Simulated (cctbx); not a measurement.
# Structure factors of MnNi₃: free atoms against the crystal

MnNi₃ (space group Pm3̄m, No. 221); a = 3.574 Å. Static structure factors of the conventional cell, from a PBE density from GPAW (a 450 eV cutoff and 7 × 7 × 7 k-points), are set against those of free spherical atoms at the same places. The cell and the atoms were relaxed with PBE first. The run is spin-polarised and started ferromagnetic.

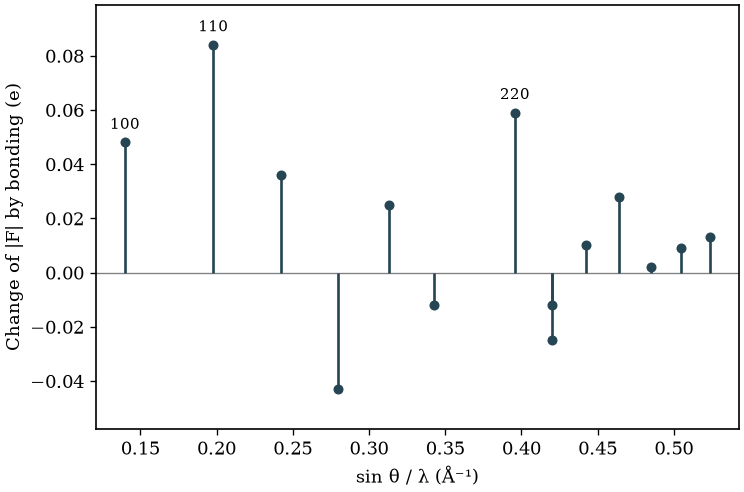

Among the reflections shown the largest change is on 110: |F| goes from 3.14 to 3.23 e, a change of +2.7 %.

| reflection | d (Å) | free atoms (e) | crystal (e) | change (e) |
| --- | --- | --- | --- | --- |
| 100 | 3.574 | 3.22 | 3.27 | 0.048 |
| 110 | 2.527 | 3.14 | 3.23 | 0.084 |
| 111 | 2.063 | 79.15 | 79.19 | 0.036 |
| 200 | 1.787 | 74.11 | 74.07 | −0.043 |
| 210 | 1.598 | 2.81 | 2.84 | 0.025 |
| 211 | 1.459 | 2.71 | 2.70 | −0.012 |
| 220 | 1.264 | 60.06 | 60.12 | 0.059 |
| 221 | 1.191 | 2.43 | 2.40 | −0.025 |

The structure is taken as given: this run doesn't tell whether it is the form that the compound takes at room conditions.

Values given without a source come from calculations.

Measured cost of this study's runs, whether or not they are used above (MnNi3), on shared hosts:

| program | run | level | atoms | k-mesh | cutoff | hardware | wall time |
| --- | --- | --- | --- | --- | --- | --- | --- |
| GPAW | SCF and density | PBE, spin-polarised | 4 | 7×7×7 | 450 eV | 4 MPI ranks of Arm Neoverse N1 | 34 s |
| cctbx | structure factors | – | – | – | – | 1 thread of Arm Neoverse N1 | 0.49 s |

Each time is that of one step. Some steps read the files of earlier runs, which need not all be listed here.
